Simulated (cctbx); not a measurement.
# Bonding in the diffraction of CsCaH₃

CsCaH₃ (space group Pm3̄m, No. 221), with a = 4.637 Å. Static structure factors of the conventional cell, from a PBE density from GPAW (a 550 eV cutoff and 5 × 5 × 5 k-points), are set against those of free spherical atoms at the same places. The geometry is the one relaxed with PBE.

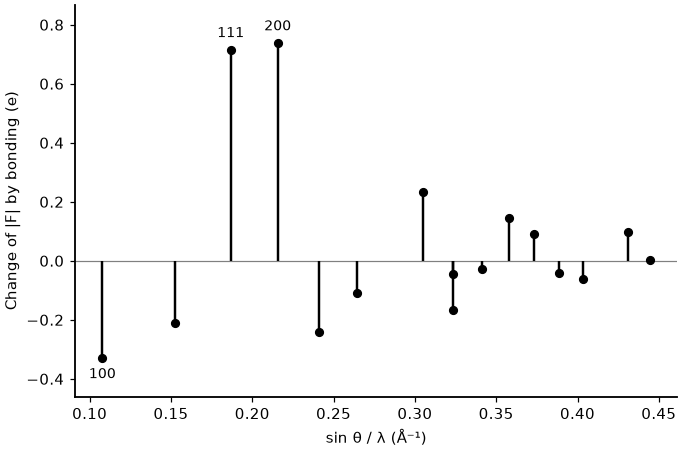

Among the reflections shown the largest change is on 200: |F| goes from 57.95 to 58.69 e, a change of +1.3 %. Past 0.30 Å⁻¹ no reflection shown changes by more than 0.24 e. Bonding rearranges the outer electrons, which are spread out and therefore scatter to small angles alone.

| reflection | d (Å) | free atoms (e) | crystal (e) | change (e) |
| --- | --- | --- | --- | --- |
| 100 | 4.637 | 32.27 | 31.94 | −0.331 |
| 110 | 3.279 | 62.22 | 62.00 | −0.212 |
| 111 | 2.677 | 31.56 | 32.27 | 0.716 |
| 200 | 2.318 | 57.95 | 58.69 | 0.739 |
| 210 | 2.074 | 27.75 | 27.51 | −0.240 |
| 211 | 1.893 | 52.22 | 52.11 | −0.108 |
| 220 | 1.639 | 49.91 | 50.14 | 0.234 |
| 221 | 1.546 | 25.36 | 25.31 | −0.044 |

The structure is taken as given: this run doesn't tell whether it is the form that the compound takes at room conditions.

Values given without a source come from calculations.

Wall times in the study that this comes from, which may hold more runs than are used here (CsCaH3), on shared hosts:

| program | run | level | atoms | k-mesh | cutoff | hardware | wall time |
| --- | --- | --- | --- | --- | --- | --- | --- |
| GPAW | SCF and density | PBE | 5 | 5×5×5 | 550 eV | 4 MPI ranks of AMD EPYC 7R13 (Zen 3) | 6.7 s |
| cctbx | structure factors | – | – | – | – | 1 thread of AMD EPYC 7R13 (Zen 3) | 0.27 s |

Each time is that of one step. Some steps read the files of earlier runs, which need not all be listed here.
